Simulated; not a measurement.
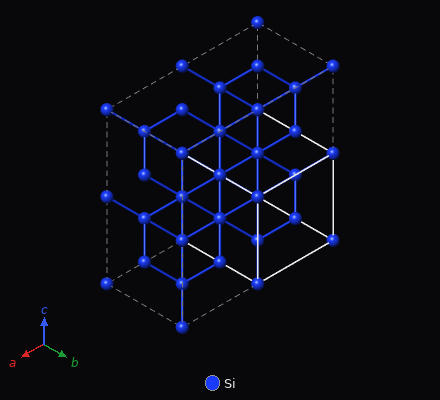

Si (Fd-3m, No. 227): the input geometry of an electronic-structure calculation (not necessarily at equilibrium).

```yaml
crystal:
  lattice:
    - [5.44546, 0.00000, 0.00000]
    - [0.00000, 5.44546, 0.00000]
    - [0.00000, 0.00000, 5.44546]
  atoms:
    - { symbol: Si, position: [0.50000, 0.00000, 0.50000] }
    - { symbol: Si, position: [0.25000, 0.25000, 0.25000] }
    - { symbol: Si, position: [0.50000, 0.50000, 0.00000] }
    - { symbol: Si, position: [0.25000, 0.75000, 0.75000] }
    - { symbol: Si, position: [0.00000, 0.00000, 0.00000] }
    - { symbol: Si, position: [0.75000, 0.25000, 0.75000] }
    - { symbol: Si, position: [0.00000, 0.50000, 0.50000] }
    - { symbol: Si, position: [0.75000, 0.75000, 0.25000] }
```

### What will a dark-field STEM-like image along [111] show? Simulated incoherent Z contrast: every atom adds Z^1.6 spread by a probe of 1.12 Å full width; channelling and multiple scattering are left out. The display is stretched by a gamma of 0.8; percentages refer to the linear signal. Shot noise was added.

The columns repeat on a hexagonal net with a repeat of 2.22 Å (plane group p6mm). All columns are alike (Si). The shortest distance between visible columns is 2.22 Å in projection. Along the beam the structure repeats every 9.43 Å (by the cell; the image doesn't show it).

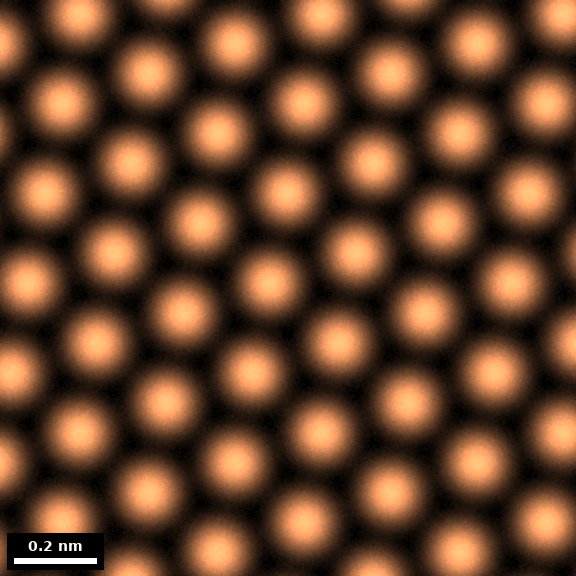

The simulated image.

A run of the calculation behind this (2 atoms in its input) took 0.56 s (wall time) on 4 threads (processor not recorded). The program was a development build.
